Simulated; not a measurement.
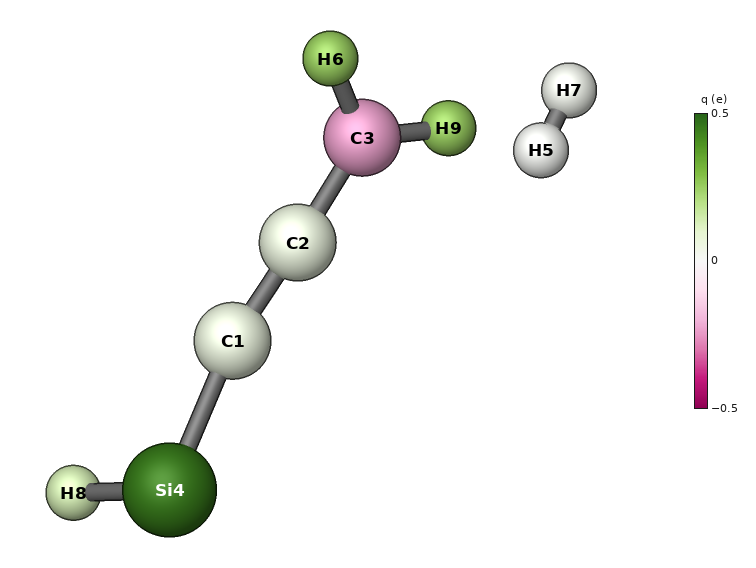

Atoms are coloured by their Mulliken charges. The species has charge +1 and is a spin singlet. The computed structure is the end point of a PBE0-D4/def2-TZVP optimisation. No frequency run is at hand to confirm it as a minimum. Level of theory: RKS PBE0-D4/def2-TZVP.

Which atom carries the highest charge (most positive or least negative)?

Si4 (0.45 e).

And the lowest?

C3 (−0.23 e).

List the Mulliken charges.

```
atom  value (e)
  C1       0.06
  C2       0.06
  C3      −0.23
 Si4       0.45
  H5       0.01
  H6       0.25
  H7       0.02
  H8       0.13
  H9       0.25
```

Mulliken values depend strongly on the basis set and can even reverse the polarity of a bond.

The PBE0-D4/def2-TZVP run behind this (9 atoms in its input) needed 67 s (wall time) on 2 threads of Arm Neoverse V2. The host was shared with other jobs. The program was a development build.
